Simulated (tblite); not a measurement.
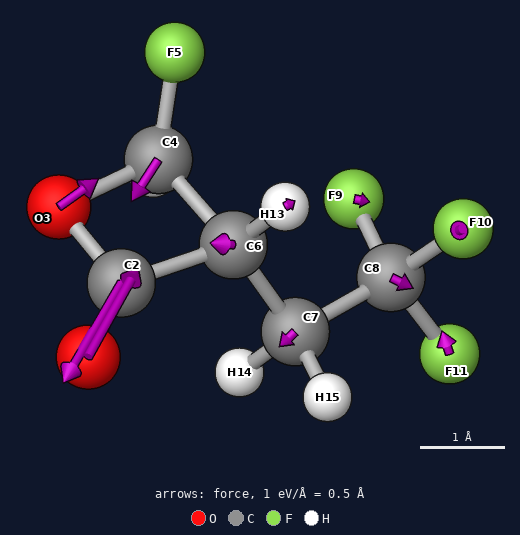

Starting geometry of C$_{5}$H$_{4}$F$_{4}$O$_{2}$ with the computed forces as purple arrows. Style: ball-and-stick. Shown from a free direction.

These are results of GFN2-xTB geometry optimisation, gas phase in tblite, not measurements. 

Is this structure relaxed? If not, where do the atoms go?

Answer. It isn't relaxed: the largest force vector, on a C atom, is 3.39 eV/Å. The final displacements have little in common with the starting forces (cosine between the two patterns 0.29). After 47 geometry steps the energy has fallen by 0.172 eV. An H atom moves most after the best rigid fit: 0.12 Å. Largest moves by element: H 0.12 Å, F 0.12 Å, O 0.06 Å, C 0.06 Å. Near-neighbour distances that change, for instance: C–O 1.468 → 1.421 Å, C–O 1.222 → 1.180 Å, C–C 1.503 → 1.522 Å, C–F 1.331 → 1.348 Å. Bond angles that change, for instance: C–C–H 114.1° → 118.9°, F–C–H 112.5° → 108.0°, O–C–H 109.2° → 112.5°.

The GFN2-xTB geometry optimisation behind this (15 atoms in its input) took 0.5 s on one thread of Arm Neoverse N1, with a peak memory of 0.18 GiB. The host was shared with other jobs.
